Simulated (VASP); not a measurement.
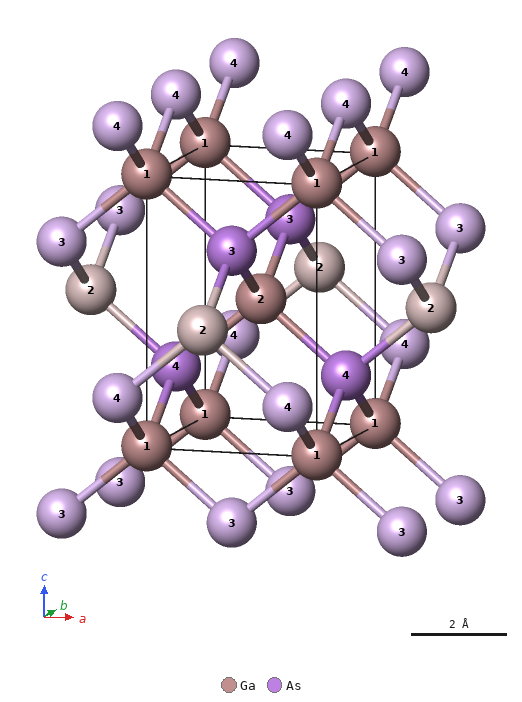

Fig. 1: The structure (ball-and-stick view of the cell of the calculation, set on other vectors, seen slightly off an axis; neighbours outside the cell are drawn fainter; atoms are numbered from 1 in the order of the input). Near neighbours in the crystal (not all of them lie inside the picture): Ga has 4 As at 2.43 to 2.47 Å; As has 4 Ga at 2.43 to 2.47 Å.

# Potential calculation of GaAs (part 1 of 2)

The run: potential calculation of GaAs (4 atoms in the cell). Method and program: Kohn-Sham DFT of a periodic cell, LDA, VASP PAW LDA potentials, recommended, no spin polarisation (VASP 6.6.1).

The structure was built on a prototype by a generator; it need not be a known phase.

INCAR:
```
PREC = Accurate
ENCUT = 220
EDIFF = 1E-7
ISMEAR = 0
SIGMA = 0.02
LREAL = False
LASPH = True
NELM = 60
ALGO = Normal
ISIF = 2
LWAVE = False
LCHARG = True
GGA = CA
LVHAR = True
```

KPOINTS:
```
Automatic mesh
0
Gamma
  3 2 3
```

POSCAR:
```
GaAs                                    
1.0
    4.1139787263      0.0000000000      0.0000000000
    0.0000000000      5.8180445100      0.0000000000
    0.0000000000      0.0000000000      3.7605925376
  Ga              As            
     2     2
Direct
     0.0000000000000000    0.9922386510931883    0.0000000000000000
     0.5000000000000000    0.4922386510931884    0.5000000000000000
     0.0000000000000000    0.2577613489068116    0.5000000000000000
     0.5000000000000000    0.7577613489068117    0.0000000000000000
```

Machine: 1 thread of Intel Xeon (Granite Rapids), 64 GiB of memory available, shared host.

Command:
```bash
cat potpaw_LDA.64/Ga_d/POTCAR potpaw_LDA.64/As/POTCAR > POTCAR
mpirun -np 1 vasp_std > vasp.out
```

OSZICAR:
```
N       E                     dE             d eps       ncg     rms          rms(c)
DAV:   1     0.161272248584E+03    0.16127E+03   -0.11835E+04   358   0.133E+03
DAV:   2    -0.495896521078E+01   -0.16623E+03   -0.16365E+03   394   0.304E+02
DAV:   3    -0.186475120306E+02   -0.13689E+02   -0.13635E+02   424   0.835E+01
DAV:   4    -0.189336299734E+02   -0.28612E+00   -0.28525E+00   394   0.125E+01
DAV:   5    -0.189433031684E+02   -0.96732E-02   -0.96687E-02   444   0.161E+00    0.446E+00
DAV:   6    -0.184885145295E+02    0.45479E+00   -0.90115E-01   506   0.140E+01    0.247E+00
DAV:   7    -0.184097858032E+02    0.78729E-01   -0.28298E-01   388   0.370E+00    0.846E-01
DAV:   8    -0.184037262089E+02    0.60596E-02   -0.50597E-02   388   0.265E+00    0.173E-01
DAV:   9    -0.184035092479E+02    0.21696E-03   -0.40745E-03   436   0.952E-01    0.586E-02
DAV:  10    -0.184035150449E+02   -0.57970E-05   -0.35650E-04   388   0.151E-01    0.269E-02
DAV:  11    -0.184035281143E+02   -0.13069E-04   -0.64690E-05   454   0.918E-02    0.848E-03
DAV:  12    -0.184035260948E+02    0.20195E-05   -0.12047E-05   396   0.340E-02    0.602E-03
DAV:  13    -0.184035260402E+02    0.54607E-07   -0.34702E-06   450   0.935E-03    0.433E-03
DAV:  14    -0.184035259152E+02    0.12498E-06   -0.58422E-07   336   0.456E-03    0.536E-04
DAV:  15    -0.184035259168E+02   -0.15443E-08   -0.33626E-08   200   0.128E-03
   1 F= -.18403526E+02 E0= -.18403526E+02  d E =-.699664E-15
```

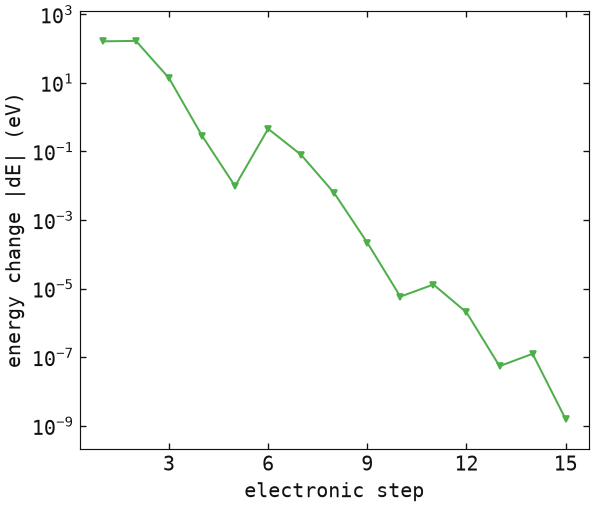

Fig. 2: Convergence of the self-consistent field: energy change |dE| against the electronic step. It takes 15 electronic steps. The density is held fixed in the first few steps, and dE rises again when its update begins.

Parts of OUTCAR:
```
PREC = Accurate
   ENCUT = 220
   EDIFF = 1E-7
   ISMEAR = 0
   LREAL = False
   LASPH = True
   NELM = 60
   ISIF = 2
   GGA = CA

 ion  position               nearest neighbor table
   1  0.000  0.992  0.000-   3 2.43   3 2.43   4 2.47   4 2.47
   2  0.500  0.492  0.500-   4 2.43   4 2.43   3 2.47   3 2.47
   3  0.000  0.258  0.500-   1 2.43   1 2.43   2 2.47   2 2.47
   4  0.500  0.758  0.000-   2 2.43   2 2.43   1 2.47   1 2.47

  LATTYP: Found a simple orthorhombic cell.
 ALAT       =     3.7605925376
 B/A-ratio  =     1.0939708796
 C/A-ratio  =     1.5471084548

  Lattice vectors:

 A1 = (   0.0000000000,   0.0000000000,   3.7605925376)
 A2 = (   4.1139787263,   0.0000000000,   0.0000000000)
 A3 = (   0.0000000000,   5.8180445100,   0.0000000000)

Analysis of symmetry for initial positions (statically):
=====================================================================
 Subroutine PRICEL returns following result:

  LATTYP: Found a body centered orthorhombic cell.
 ALAT       =     3.7605925376
 B/A-ratio  =     1.0939708796
 C/A-ratio  =     1.5471084548

  Lattice vectors:

 A1 = (  -2.0569893632,  -2.9090222550,  -1.8802962688)
 A2 = (   2.0569893632,  -2.9090222550,   1.8802962688)
 A3 = (  -2.0569893632,   2.9090222550,   1.8802962688)

   2 primitive cells build up your supercell.

 Routine SETGRP: Setting up the symmetry group for a
 simple orthorhombic supercell.

 Subroutine GETGRP returns: Found  4 space group operations
 (whereof  4 operations were pure point group operations)
 out of a pool of  8 trial point group operations.

The static configuration has the point symmetry C_2v.

Analysis of symmetry for dynamics (positions and initial velocities):
=====================================================================
 Subroutine PRICEL returns following result:

  LATTYP: Found a body centered orthorhombic cell.
 ALAT       =     3.7605925376
 B/A-ratio  =     1.0939708796
 C/A-ratio  =     1.5471084548

  Lattice vectors:

 A1 = (  -2.0569893632,  -2.9090222550,  -1.8802962688)
 A2 = (   2.0569893632,  -2.9090222550,   1.8802962688)
 A3 = (  -2.0569893632,   2.9090222550,   1.8802962688)

   2 primitive cells build up your supercell.

 Routine SETGRP: Setting up the symmetry group for a
 simple orthorhombic supercell.

 Subroutine GETGRP returns: Found  4 space group operations
 (whereof  4 operations were pure point group operations)
 out of a pool of  8 trial point group operations.

The dynamic configuration has the point symmetry C_2v.

 Subroutine INISYM returns: Found  4 space group operations
 (whereof  4 operations are pure point group operations),
 and found     2 'primitive' translations

----------------------------------------------------------------------------------------

                                     Primitive cell

  volume of cell :      45.0055

  direct lattice vectors                    reciprocal lattice vectors
    -2.056989363 -2.909022255 -1.880296269    -0.243073693 -0.171879056  0.000000000
     2.056989363 -2.909022255  1.880296269    -0.000000000 -0.171879056  0.265915541
    -2.056989363  2.909022255  1.880296269    -0.243073693  0.000000000  0.265915541

  length of vectors
     4.028539410  4.028539410  4.028539410     0.297703258  0.316628307  0.360271974

  position of ions in fractional coordinates (direct lattice)
     0.007761349  0.007761349  0.000000000
     0.742238651  0.242238651  0.500000000

  ion indices of the primitive-cell ions
   primitive index   ion index
                 1           1
                 2           4

----------------------------------------------------------------------------------------

 KPOINTS: Automatic mesh

Automatic generation of k-mesh.
 Grid dimensions read from file:
 generate k-points for:    3    2    3

 Generating k-lattice:

  Cartesian coordinates                     Fractional coordinates (reciprocal lattice)
     0.081024564  0.000000000  0.000000000     0.333333333  0.000000000  0.000000000
     0.000000000  0.085939528  0.000000000     0.000000000  0.500000000  0.000000000
     0.000000000  0.000000000  0.088638514     0.000000000  0.000000000  0.333333333

  Length of vectors
     0.081024564  0.085939528  0.088638514

  Shift w.r.t. Gamma in fractional coordinates (k-lattice)
     0.000000000  0.000000000  0.000000000

 Subroutine IBZKPT returns following result:
 ===========================================

 Found      8 irreducible k-points:

 Following reciprocal coordinates:
            Coordinates               Weight
  0.000000  0.000000  0.000000      1.000000
  0.333333  0.000000  0.000000      2.000000
  0.000000  0.500000  0.000000      1.000000
  0.333333  0.500000  0.000000      2.000000
  0.000000  0.000000  0.333333      2.000000
  0.333333  0.000000  0.333333      4.000000
  0.000000  0.500000  0.333333      2.000000
  0.333333  0.500000  0.333333      4.000000
   k-points           NKPTS =      8   k-points in BZ     NKDIM =      8   number of bands    NBANDS=     22
   number of dos      NEDOS =    301   number of ions     NIONS =      4
   total plane-waves  NPLWV =  10080
   dimension x,y,z NGX =    20 NGY =   28 NGZ =   18
   dimension x,y,z NGXF=    40 NGYF=   56 NGZF=   36
   ions per type =               2   2
   NGX,Y,Z   is equivalent  to a cutoff of   8.08,  8.00,  7.96 a.u.
   NGXF,Y,Z  is equivalent  to a cutoff of  16.16, 16.00, 15.91 a.u.
 SYSTEM =  unknown system
   PREC   = accura    normal or accurate (medium, high low for compatibility)
   ISTART =      0    job   : 0-new  1-cont  2-samecut
   ICHARG =      2    charge: 1-file 2-atom 10-const
   ISPIN  =      1    spin polarized calculation?
   LNONCOLLINEAR =      F non collinear calculations
   LSORBIT =      F    spin-orbit coupling
   LASPH  =      T    aspherical Exc in radial PAW
   ENCUT  =  220.0 eV  16.17 Ry    4.02 a.u.   4.98  7.04  4.55*2*pi/ulx,y,z
   NELM   =     60;   NELMIN=  2; NELMDL= -5     # of ELM steps
   EDIFF  = 0.1E-06   stopping-criterion for ELM
   LREAL  =      F    real-space projection
   EDIFFG = 0.1E-05   stopping-criterion for IOM
   NSW    =      0    number of steps for IOM
   IBRION =     -1    ionic relax: 0-MD 1-quasi-New 2-CG
   NFREE  =      0    steps in history (QN), initial steepest desc. (CG)
   ISIF   =      2    stress and relaxation
   ISYM   =      2    0-nonsym 1-usesym 2-fastsym
   POTIM  = 0.5000    time-step for ionic-motion
   TEBEG  =    0.0;   TEEND  =   0.0 temperature during run
   PSTRESS=    0.0 pullay stress
   NELECT =      36.0000    total number of electrons
   NUPDOWN=      -1.0000    fix difference up-down
   EMIN   =  10.00;   EMAX   =-10.00  energy-range for DOS
   EFERMI =   0.00;   METHOD = LEGACY
   ISMEAR =     0;   SIGMA  =   0.02  broadening in eV -4-tet -1-fermi 0-gaus
   EFERMI_NEDOS =   21; number of points for ismear=-14 and -15
   IALGO  =     38    algorithm
   IMIX   =      4    mixing-type and parameters
     AMIX     =   0.40;   BMIX     =  1.00
     AMIX_MAG =   1.60;   BMIX_MAG =  1.00
  volume/ion in A,a.u.               =      22.50       151.86
  Fermi-wavevector in a.u.,A,eV,Ry     =   1.206176  2.279341 19.794567  1.454860
  Thomas-Fermi vector in A             =   2.341851
   LORBIT       =      0    0 simple, 1 ext, 2 COOP (PROOUT), +10 PAW based schemes
   GGA     = CA    functional components
   LHFCALC =     F    Hartree Fock is set to
   AEXX    =    0.0000 exact exchange contribution
   IVDW    =     0    specifies the selected vdW correction
   LEPSILON=     F    determine dielectric tensor
   LRPA    =     F    only Hartree local field effects (RPA)
 non-spin polarized calculation
 Gauss-broadening in eV      SIGMA  =   0.02
  energy-cutoff  :      220.00
  volume of cell :       90.01
 maximum number of plane-waves:       678
 NGX is ok and might be reduce to    20
   NGX =  9   NGY = 15   NGZ =  9

 number of electron      35.9999928 magnetization
```

Time and hardware: the VASP run behind this (4 atoms in its input) took 3.1 s (wall time) on one MPI rank of Intel Xeon 6975P-C (Granite Rapids). The machine was shared, so the time is rough.
